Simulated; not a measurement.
# P on Ru(0001): change of the work function

Wanted: Δφ(θ) for P/Ru(0001), starting from the fcc site.

Program: an electronic-structure code. Level of theory: plane-wave DFT, PBE, built-in PAW. Results are calculated unless marked as measured.

## (1) Set-up

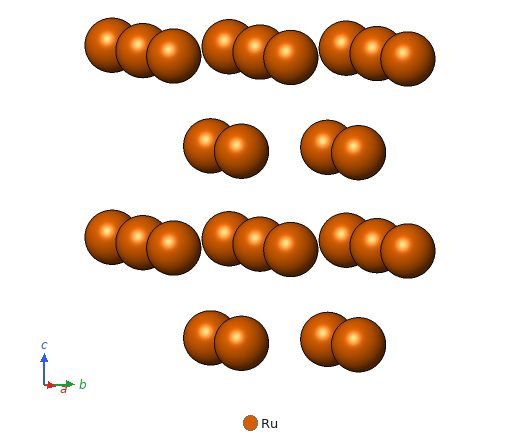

The cell as given, from the side, with the c axis up (ruthenium orange). 2×2×1 cells are drawn. Some periodic images of atoms are drawn too.

The cell holds 4 atoms: 4 Ru. Cell: a = 2.700 Å, b = 2.700 Å, c = 24.415 Å, α = 90.0°, β = 90.0°, γ = 60.0°. Vacuum lies along c.

## (2) The clean slab

The bare slab comes first, as the zero from which every change is counted. The two lowest layers are held at bulk places and the upper ones relax. The dipole correction removes the false field that a one-sided slab makes across the periodic vacuum, so each face gets a flat vacuum level of its own.

File input.yaml:

```yaml
crystal:
  lattice:
    - [2.7, 0.0, 0.0]
    - [1.35, 2.3382685902, 0.0]
    - [0.0, 0.0, 24.4152]
  atoms:
    - { symbol: Ru, position: [0.6666666667, 0.6666666667, 0.3686228251] }
    - { symbol: Ru, position: [0.0, 0.0, 0.4562076084] }
    - { symbol: Ru, position: [0.6666666667, 0.6666666667, 0.5437923916] }
    - { symbol: Ru, position: [0.0, 0.0, 0.6313771749] }
kpoints:
  mp_grid: { grid: [12, 12, 1] }
hamiltonian:
  xc: pbe
scf:
  occupations: { method: fermi_dirac, width: 0.1 }
  convergence: { dr2_threshold: 1.0e-08 }
efield:
  axis: 3
  dipole_correction: true
  ramp_position: 0.97
  ramp_width: 0.06
relax:
  f_tol: 0.02
  max_steps: 60
  constraints: [{ sites: [0, 1] }]
output:
  write_potential: true
  write_density: true
  volumetric_format: npy
```

Command:

```sh
$ dft run input.yaml --threads 4 --pin off --max-ram 16384MiB --backend cpu --events-out ev --progress --plain --runs-dir out
```

Numbers of over 12 decimals in the logs are rounded to 6 here.

Output:

```text
Engine: dft, aarch64-unknown-linux-gnu
Pseudopotentials: kind: paw
Pseudopotential: Ru, paw, valence charge 16, recommended cutoff 420 eV (normal), Ru.paw
Functional definition: PBE
  parameter kappa = 0.804
  parameter beta = 0.066725
  exchange = pbe_x(kappa = kappa, mu = beta*pi^2/3)
  correlation = pbe_c(beta = beta)
Crystal: 4 atoms, lattice volume = 154.141 Å³
Basis set: ecut = 420 eV, 3063 PW (Γ), exchange–correlation on 40×40×360 points (8 copies of the dense FFT grid, shifted against one another)
Bands: 39, of which v1, the nominal top of the filled ones, is band 32 counted from 1 (31 counted from 0)
Symmetry: 6 space group operations
k-points: 19 of 144 (time reversal used)
Non-local potential: Ru, projectors of the file, l = 0: 3, l = 1: 2, l = 2: 2, l = 3: 1
PAW form: soft (Blöchl's): semilocal exchange-correlation on the pseudo side does not see the compensation charge
PAW one-centre angular grid: Ru, 590 points (default); XC on 64 Gauss nodes
Initial density: superposition of atomic densities (neutral atoms: chi_scale 0, normalization atom), corrected by the library's trained network
Initial wavefunctions: pseudopotential atomic-orbital guess
Functional: x = pbe(κ = 0.804, μ = 0.219515), c = pbe(β = 0.066725)
SCF iter   1: F=—  HF=-23512.726011 eV  |F-HF|=—  |Δ(HF+E_count)|=         —  Δρ=8.02e-3  dr2=4.20e-1  ethr=1.77e-3  p=0.000 e·Å  D=2.55e-14 V/Å  ΔV_dip=-0.00 eV  dr2_dipole=4.18e-8  V_vac-E_F(+/−)=4.75/4.75 eV  ⟨swp⟩=7.4  Hψ=3258  notcnv=0
efield: sawtooth ramp at fractional position 0.9700 (set: `efield.ramp_position`, or a place that a band, a saddle search or an elastic batch's reference lends), width 0.0600; the density the first Hamiltonian is built on has a dipole p = 0.000 e·Å; the dipole correction subtracts the counter field D = 2.55e-14 V/Å, which shifts the + side's vacuum level by -0.00 eV against the − side's; the planar-averaged density in the ramp window peaks in size at 5.1e-6 e/Å³
preconditioner: auto → LDOS  [metal: Δε(μ)=0.040 eV  Ē_g=4.722 eV  σ=0.100 eV  W_gap=0.10  n_scr=18 (ndim 8)  ℏωp=16.9 eV  f_vac=0.584  D(μ)=4.50/eV (n_scr^D=16)  β→1.0]
SCF iter   2: F=—  HF=-23512.720745 eV  |F-HF|=—  |Δ(HF+E_count)|=   5.27e-3  Δρ=3.31e-3  dr2=3.80e-2  ethr=6.57e-4  p=-0.000 e·Å  D=-1.91e-5 V/Å  ΔV_dip=0.00 eV  dr2_dipole=4.73e-7  V_vac-E_F(+/−)=5.00/5.00 eV  ⟨swp⟩=1.5  Hψ=919  notcnv=0
SCF iter   3: F=—  HF=-23512.717886 eV  |F-HF|=—  |Δ(HF+E_count)|=   2.86e-3  Δρ=6.79e-4  dr2=8.55e-4  ethr=5.94e-5  p=-0.000 e·Å  D=-7.45e-6 V/Å  ΔV_dip=0.00 eV  dr2_dipole=3.12e-7  V_vac-E_F(+/−)=5.05/5.05 eV  ⟨swp⟩=2.0  Hψ=932  notcnv=0
SCF iter   4: F=—  HF=-23512.717814 eV  |F-HF|=—  |Δ(HF+E_count)|=   7.16e-5  Δρ=1.58e-4  dr2=1.09e-4  ethr=1.34e-6  p=-0.000 e·Å  D=-6.72e-6 V/Å  ΔV_dip=0.00 eV  dr2_dipole=3.71e-8  V_vac-E_F(+/−)=5.07/5.07 eV  ⟨swp⟩=2.1  Hψ=1171  notcnv=0
SCF iter   5: F=—  HF=-23512.717807 eV  |F-HF|=—  |Δ(HF+E_count)|=   7.22e-6  Δρ=5.25e-5  dr2=8.28e-6  ethr=1.71e-7  p=0.000 e·Å  D=1.09e-6 V/Å  ΔV_dip=-0.00 eV  dr2_dipole=6.52e-10  V_vac-E_F(+/−)=5.08/5.08 eV  ⟨swp⟩=2.2  Hψ=1114  notcnv=0
SCF iter   6: F=—  HF=-23512.717808 eV  |F-HF|=—  |Δ(HF+E_count)|=   7.84e-7  Δρ=2.85e-5  dr2=1.76e-6  ethr=1.29e-8  p=-0.000 e·Å  D=-2.98e-6 V/Å  ΔV_dip=0.00 eV  dr2_dipole=1.16e-11  V_vac-E_F(+/−)=5.09/5.09 eV  ⟨swp⟩=3.0  Hψ=1433  notcnv=0
SCF iter   7: F=—  HF=-23512.717807 eV  |F-HF|=—  |Δ(HF+E_count)|=   1.27e-7  Δρ=8.99e-6  dr2=2.28e-7  ethr=2.75e-9  p=0.000 e·Å  D=5.84e-8 V/Å  ΔV_dip=-0.00 eV  dr2_dipole=4.45e-11  V_vac-E_F(+/−)=5.09/5.09 eV  ⟨swp⟩=2.5  Hψ=1217  notcnv=0
SCF iter   8: F=—  HF=-23512.717808 eV  |F-HF|=—  |Δ(HF+E_count)|=   1.93e-7  Δρ=3.54e-6  dr2=2.81e-8  ethr=3.56e-10  p=-0.000 e·Å  D=-1.02e-7 V/Å  ΔV_dip=0.00 eV  dr2_dipole=1.70e-14  V_vac-E_F(+/−)=5.09/5.09 eV  ⟨swp⟩=2.8  Hψ=1346  notcnv=0
SCF iter   9: F=-23512.717808 eV  HF=-23512.717808 eV  |F-HF|=1.65e-9  |Δ(HF+E_count)|=   2.22e-8  Δρ=1.12e-6  dr2=1.93e-9  ethr=1.56e-11  p=-0.000 e·Å  D=-1.49e-7 V/Å  ΔV_dip=0.00 eV  dr2_dipole=2.06e-13  V_vac-E_F(+/−)=5.09/5.09 eV  ⟨swp⟩=10.6  Hψ=5507  notcnv=0
SCF 1 converged in 9 iterations: F = -23512.717808 eV  dr2 = 1.93e-9
  greatest PAW one-centre occupation: 0.998 electrons in one spin orbital (limit 2), on the Ru atom at site 3 (counted from 0), in its partial waves of l = 0
relax step   1: F+E_penalty+E_count = -23512.71780769 eV  Δ(F+E_penalty+E_count) = +0.000e0 eV  max|allowed force component| = 5.365e-1 eV/Å  Δτ_max = 0.0000 Å  (9 SCF iters, accepted)
Initial density: handed on by an earlier stage of this run
Initial wavefunctions: those handed on with the density
iter 1 solved again at ethr=2.79e-4 eV; its pass at ethr=3.10e-3 eV (dr2=1.79e-1 eV) is discarded
SCF iter   1: F=—  HF=-23512.732681 eV  |F-HF|=—  |Δ(HF+E_count)|=         —  Δρ=4.18e-3  dr2=1.61e-1  ethr=2.79e-4  p=-0.000 e·Å  D=-3.92e-8 V/Å  ΔV_dip=0.00 eV  dr2_dipole=5.05e-2  V_vac-E_F(+/−)=5.08/5.08 eV  ⟨swp⟩=1.4  Hψ=2246  notcnv=0
efield: sawtooth ramp at fractional position 0.9700 (set: `efield.ramp_position`, or a place that a band, a saddle search or an elastic batch's reference lends), width 0.0600; the density the first Hamiltonian is built on has a dipole p = -0.000 e·Å; the dipole correction subtracts the counter field D = -3.92e-8 V/Å, which shifts the + side's vacuum level by +0.00 eV against the − side's; the planar-averaged density in the ramp window peaks in size at 1.2e-6 e/Å³
preconditioner: auto → LDOS  [metal: Δε(μ)=0.011 eV  Ē_g=4.777 eV  σ=0.100 eV  W_gap=0.03  n_scr=18 (ndim 8)  ℏωp=16.9 eV  f_vac=0.589  D(μ)=4.80/eV (n_scr^D=18)  β→1.0]
SCF iter   2: F=—  HF=-23512.729634 eV  |F-HF|=—  |Δ(HF+E_count)|=   3.05e-3  Δρ=1.47e-3  dr2=8.73e-3  ethr=2.51e-4  p=0.001 e·Å  D=1.54e-3 V/Å  ΔV_dip=-0.04 eV  dr2_dipole=1.08e-3  V_vac-E_F(+/−)=5.04/5.07 eV  ⟨swp⟩=1.8  Hψ=865  notcnv=0
SCF iter   3: F=—  HF=-23512.729688 eV  |F-HF|=—  |Δ(HF+E_count)|=   5.40e-5  Δρ=1.46e-3  dr2=8.06e-3  ethr=1.36e-5  p=0.002 e·Å  D=1.78e-3 V/Å  ΔV_dip=-0.04 eV  dr2_dipole=1.74e-4  V_vac-E_F(+/−)=5.04/5.08 eV  ⟨swp⟩=2.9  Hψ=1565  notcnv=0
SCF iter   4: F=—  HF=-23512.727755 eV  |F-HF|=—  |Δ(HF+E_count)|=   1.93e-3  Δρ=1.69e-4  dr2=7.46e-5  ethr=1.26e-5  p=0.001 e·Å  D=1.75e-3 V/Å  ΔV_dip=-0.04 eV  dr2_dipole=2.30e-6  V_vac-E_F(+/−)=5.03/5.07 eV  ⟨swp⟩=2.4  Hψ=1137  notcnv=0
SCF iter   5: F=—  HF=-23512.727757 eV  |F-HF|=—  |Δ(HF+E_count)|=   2.03e-6  Δρ=6.38e-5  dr2=1.06e-5  ethr=1.17e-7  p=0.001 e·Å  D=1.73e-3 V/Å  ΔV_dip=-0.04 eV  dr2_dipole=2.00e-7  V_vac-E_F(+/−)=5.03/5.07 eV  ⟨swp⟩=3.2  Hψ=1576  notcnv=0
SCF iter   6: F=—  HF=-23512.727763 eV  |F-HF|=—  |Δ(HF+E_count)|=   5.90e-6  Δρ=2.64e-5  dr2=1.28e-6  ethr=1.66e-8  p=0.001 e·Å  D=1.75e-3 V/Å  ΔV_dip=-0.04 eV  dr2_dipole=6.23e-9  V_vac-E_F(+/−)=5.03/5.07 eV  ⟨swp⟩=2.3  Hψ=1096  notcnv=0
SCF iter   7: F=—  HF=-23512.727764 eV  |F-HF|=—  |Δ(HF+E_count)|=   6.93e-7  Δρ=6.73e-6  dr2=1.28e-7  ethr=2.01e-9  p=0.002 e·Å  D=1.77e-3 V/Å  ΔV_dip=-0.04 eV  dr2_dipole=1.80e-8  V_vac-E_F(+/−)=5.03/5.07 eV  ⟨swp⟩=3.2  Hψ=1481  notcnv=0
SCF iter   8: F=—  HF=-23512.727764 eV  |F-HF|=—  |Δ(HF+E_count)|=   1.54e-7  Δρ=2.57e-6  dr2=1.73e-8  ethr=2.01e-10  p=0.002 e·Å  D=1.76e-3 V/Å  ΔV_dip=-0.04 eV  dr2_dipole=5.74e-11  V_vac-E_F(+/−)=5.03/5.07 eV  ⟨swp⟩=2.6  Hψ=1265  notcnv=0
SCF iter   9: F=-23512.727764 eV  HF=-23512.727764 eV  |F-HF|=1.10e-8  |Δ(HF+E_count)|=   8.54e-8  Δρ=8.42e-7  dr2=1.45e-9  ethr=1.56e-11  p=0.002 e·Å  D=1.77e-3 V/Å  ΔV_dip=-0.04 eV  dr2_dipole=8.76e-11  V_vac-E_F(+/−)=5.03/5.07 eV  ⟨swp⟩=10.9  Hψ=5451  notcnv=0
SCF 2 converged in 9 iterations: F = -23512.727764 eV  dr2 = 1.45e-9
relax step   2: F+E_penalty+E_count = -23512.72776402 eV  Δ(F+E_penalty+E_count) = -9.956e-3 eV  max|allowed force component| = 2.640e-1 eV/Å  Δτ_max = 0.0631 Å  (9 SCF iters, accepted)
SCF iter   1: F=—  HF=-23512.732127 eV  |F-HF|=—  |Δ(HF+E_count)|=         —  Δρ=2.15e-3  dr2=4.13e-2  ethr=5.39e-4  p=0.002 e·Å  D=1.77e-3 V/Å  ΔV_dip=-0.04 eV  dr2_dipole=1.13e-2  V_vac-E_F(+/−)=5.03/5.08 eV  ⟨swp⟩=2.5  Hψ=1222  notcnv=0
efield: sawtooth ramp at fractional position 0.9700 (set: `efield.ramp_position`, or a place that a band, a saddle search or an elastic batch's reference lends), width 0.0600; the density the first Hamiltonian is built on has a dipole p = 0.002 e·Å; the dipole correction subtracts the counter field D = 1.77e-3 V/Å, which shifts the + side's vacuum level by -0.04 eV against the − side's; the planar-averaged density in the ramp window peaks in size at 1.5e-6 e/Å³
preconditioner: auto → LDOS  [metal: Δε(μ)=0.014 eV  Ē_g=4.748 eV  σ=0.100 eV  W_gap=0.03  n_scr=18 (ndim 8)  ℏωp=16.9 eV  f_vac=0.586  D(μ)=4.73/eV (n_scr^D=18)  β→1.0]
SCF iter   2: F=—  HF=-23512.731430 eV  |F-HF|=—  |Δ(HF+E_count)|=   6.97e-4  Δρ=7.28e-4  dr2=2.45e-3  ethr=6.45e-5  p=0.001 e·Å  D=1.56e-3 V/Å  ΔV_dip=-0.04 eV  dr2_dipole=5.81e-4  V_vac-E_F(+/−)=5.04/5.08 eV  ⟨swp⟩=1.3  Hψ=911  notcnv=0
SCF iter   3: F=—  HF=-23512.731343 eV  |F-HF|=—  |Δ(HF+E_count)|=   8.72e-5  Δρ=6.75e-4  dr2=1.60e-3  ethr=3.83e-6  p=0.001 e·Å  D=1.09e-3 V/Å  ΔV_dip=-0.03 eV  dr2_dipole=1.21e-4  V_vac-E_F(+/−)=5.05/5.07 eV  ⟨swp⟩=3.1  Hψ=1548  notcnv=0
SCF iter   4: F=—  HF=-23512.731020 eV  |F-HF|=—  |Δ(HF+E_count)|=   3.23e-4  Δρ=9.48e-5  dr2=2.67e-5  ethr=2.50e-6  p=0.001 e·Å  D=1.20e-3 V/Å  ΔV_dip=-0.03 eV  dr2_dipole=7.96e-8  V_vac-E_F(+/−)=5.05/5.07 eV  ⟨swp⟩=2.0  Hψ=1076  notcnv=0
SCF iter   5: F=—  HF=-23512.731020 eV  |F-HF|=—  |Δ(HF+E_count)|=   6.03e-7  Δρ=2.91e-5  dr2=1.95e-6  ethr=4.17e-8  p=0.001 e·Å  D=1.21e-3 V/Å  ΔV_dip=-0.03 eV  dr2_dipole=2.55e-7  V_vac-E_F(+/−)=5.04/5.07 eV  ⟨swp⟩=3.1  Hψ=1467  notcnv=0
SCF iter   6: F=—  HF=-23512.731025 eV  |F-HF|=—  |Δ(HF+E_count)|=   4.88e-6  Δρ=1.06e-5  dr2=2.20e-7  ethr=3.05e-9  p=0.001 e·Å  D=1.21e-3 V/Å  ΔV_dip=-0.03 eV  dr2_dipole=2.08e-9  V_vac-E_F(+/−)=5.05/5.07 eV  ⟨swp⟩=2.2  Hψ=1072  notcnv=0
SCF iter   7: F=—  HF=-23512.731026 eV  |F-HF|=—  |Δ(HF+E_count)|=   3.04e-7  Δρ=3.59e-6  dr2=4.54e-8  ethr=3.44e-10  p=0.001 e·Å  D=1.20e-3 V/Å  ΔV_dip=-0.03 eV  dr2_dipole=5.43e-9  V_vac-E_F(+/−)=5.05/5.07 eV  ⟨swp⟩=2.9  Hψ=1360  notcnv=0
SCF iter   8: F=-23512.731026 eV  HF=-23512.731026 eV  |F-HF|=2.10e-8  |Δ(HF+E_count)|=   4.07e-8  Δρ=1.12e-6  dr2=4.97e-9  ethr=1.56e-11  p=0.001 e·Å  D=1.20e-3 V/Å  ΔV_dip=-0.03 eV  dr2_dipole=1.47e-10  V_vac-E_F(+/−)=5.05/5.08 eV  ⟨swp⟩=10.9  Hψ=5658  notcnv=0
SCF 3 converged in 8 iterations: F = -23512.731026 eV  dr2 = 4.97e-9
relax step   3: F+E_penalty+E_count = -23512.73102571 eV  Δ(F+E_penalty+E_count) = -3.262e-3 eV  max|allowed force component| = 1.726e-2 eV/Å  Δτ_max = 0.0292 Å  (8 SCF iters, accepted)
NSCF: frozen V_eff on 19 k-points
the band table was solved once a step of the walk had ended and its energy, with any forces and stress, was formed, with the checks that follow a solve (3207 applications of the Hamiltonian). They found nothing against the state; the energy, forces and stress were not computed again (output.eigenvalues in the input reference)
WARN: The input density's exchange-correlation potential varies sharply where the density is thin. Do not read a vacuum level from v_tot or v_xc, or from such a field of the output density. On a cell that repeats whose density bears no net charge and no dipole along the vacuum's axis use v_es (v_loc + v_h of the components); under efield.dipole_correction with no amplitude use v_es + v_field, which holds any external [...]
SCF converged after 8 iterations
Free energy (F): -23512.731026 eV
Harris-Foulkes:  -23512.731026 eV  (|F-HF|=2.10e-8)
Internal energy: -23512.573717 eV  (E = F + TS)
E sigma→0 (E₀):  -23512.652371 eV
Entropy (-TS):   -0.157309 eV (-39.327 meV/atom)
Fermi energy:    5.070094 eV
Dipole field:    D = 0.001218 V/Å  (p = 0.001038 e·Å, saw-weighted, corrected)
Work function:   Φ+ = 5.0457 eV   Φ− = 5.0754 eV
Levels:          The Fermi level and band energies are counted from a zero that moves with the ramp; work functions are not
--- Per-component energies (eV) ---
  E_band       = -1382.396250
  E_kinetic    = 2053.424202
  E_local      = -108450.119539  (includes V_loc(G=0)·N_el)
  E_nonlocal   = 1374.134429
  E_hartree    = 52740.331170
  E_xc         = -759.224491
  E_vxc        = -952.769082  (∫ρ·V_xc dr)
  E_paw        = -13843.557206  (= ΣΔE_a)
  E_vpaw       = -887.740778  (= ΣTr[D̂ρ^β])
  E_aug_tail   = -0.000773  (compensation charges beyond the density's cutoff)
  E_efield     = 0.000001  (sawtooth field / dipole correction)
  E_vefield    = 0.000284  (∫n·V_field dr)
  E_ewald      = 43372.438490
  E_smearing   = -0.157309  (= −TS)
  E_closure    = -0.000000  (closes the sum)
  Σ components = -23512.731026   (vs F -23512.731026, Δ=0.00e0)
--- Forces (eV/Å), atoms counted from 1 ---
  atom   1  Ru     0.00000000    -0.00000000     0.47191100
  atom   2  Ru    -0.00000000     0.00000000    -0.45864794
  atom   3  Ru    -0.00000000    -0.00000000    -0.01725956
  atom   4  Ru    -0.00000000    -0.00000000     0.00398370
  max |Σ_I F_I| component: 1.28e-5 eV/Å
--- Band table (eV; the first three rows and the last of 19) ---
  k-point 0: bands = [... 28 lower, 3.1032, 3.1032, 3.3035, 4.2564, 4.2564, 5.1708, 5.2356, 5.2356, ... 3 higher]
  k-point 1: bands = [... 28 lower, 3.1352, 3.2707, 3.3655, 4.0857, 4.2001, 4.6895, 4.9614, 5.1771, ... 3 higher]
  k-point 2: bands = [... 28 lower, 3.2004, 3.4733, 3.6256, 3.7607, 4.0789, 4.3168, 4.8058, 5.0858, ... 3 higher]
  k-point 18: bands = [... 28 lower, 3.0217, 3.8651, 4.4540, 5.7029, 5.7380, 5.7613, 6.1990, 6.2368, ... 3 higher]
--- Relaxed structure (3 steps of the walk, 3 accepted, 0 SCFs on fresh bases) ---
  F+E_penalty+E_count = -23512.73102571 eV   max|allowed force component| = 1.726e-2 eV/Å
  atoms:
    - { symbol: Ru, position: [0.666667, 0.666667, 0.3686228251] }
    - { symbol: Ru, position: [0.0, 0.0, 0.456208] }
    - { symbol: Ru, position: [0.666667, 0.666667, 0.544587] }
    - { symbol: Ru, position: [-1.39364845673726e-18, 0, 0.629989] }
```

Run time: 9.5 s. Hardware: 4 threads of Arm Neoverse V1, shared host; peak memory 0.46 GiB; 36 s of CPU time.

The steps of the relaxation:

```tsv
step	energy less that of the first step (eV)	largest force component (eV/Å)
1	0.0000	0.5365
2	-0.0100	0.2640
3	-0.0132	0.0173
```

The run keeps the 6 symmetry operations that it works with, so distortions that break them were not tested.

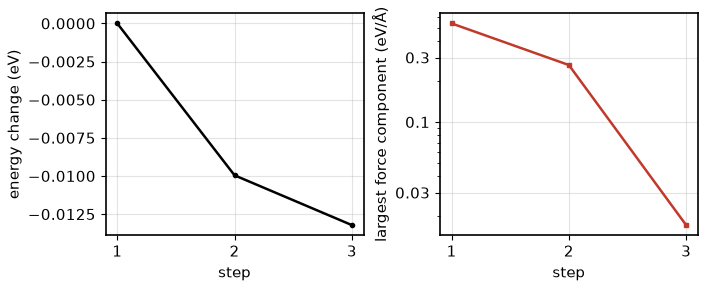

Energy and largest force along the relaxation.

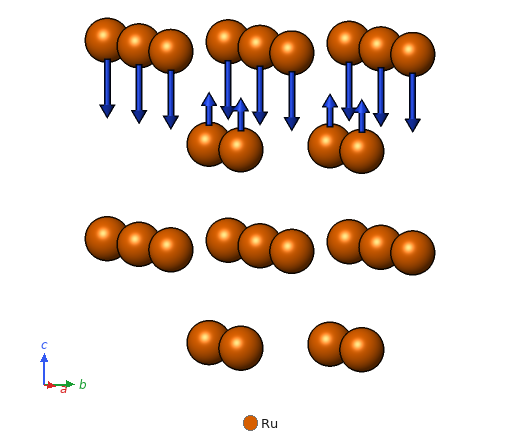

Displacements in the relaxation, exaggerated; the longest in the cell stands for 0.03 Å. 2×2×1 cells are drawn. Some periodic images of atoms are drawn too.

The atoms that moved most (Å):

```tsv
atom	dx	dy	dz	length
Ru4	0.000	0.000	-0.034	0.034
Ru3	0.000	0.000	0.019	0.019
```

Numbers from this step:

```yaml
energy_at_zero_smearing: -23512.6524 eV
work_function_upper_face: 5.046 eV
work_function_lower_face: 5.075 eV
dipole_along_the_normal: 0.001038 e·Å
step_between_the_vacuum_levels: -0.02975 eV
```

Running mean over 2.138 Å of the planar mean; the ramp of the sawtooth is left out. Table of electron's electrostatic potential energy less the Fermi level by z:

```tsv
z (Å)	electron's electrostatic potential energy less the Fermi level (eV)
3	5.08
4	5.07
5	5.07
6	4.98
7	3.94
8	-6.27
9	-14.2
10	-14.6
11	-14.8
12	-14.6
13	-14.9
14	-15.4
15	-14.8
16	-11.4
17	1.85
18	4.81
19	5.03
20	5.04
21	5.05
```

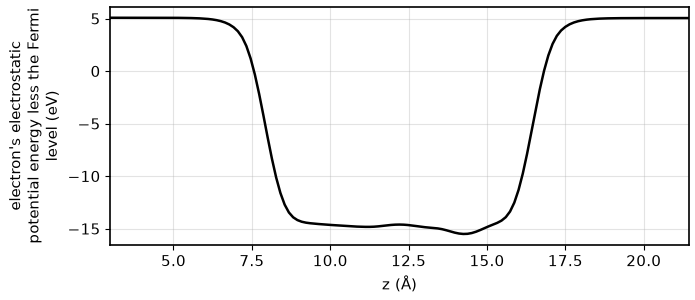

Electron's electrostatic potential energy less the Fermi level against z.

The relaxation took 3 steps and lowered the energy by 0.013 eV; the largest force on the free atoms ends at 0.017 eV/Å.

The work function of the upper face is 5.05 eV.

(Part 1 of 4 ends here.)

[Logs are printed without paths, hosts, clocks, repeated set-up lines and the standing remarks that a program may print on its own settings, such as how far it seeks lower states.]

[Hosts, paths, dates, database ids (printed as entryN), source tags and the programs' standing remarks are cut or masked in the printed files.]

[Maps of the electrostatic potential energy from the program leave out the sawtooth potential of an applied field or a dipole correction, so their vacuum need not be flat; planar profiles and work functions include it.]
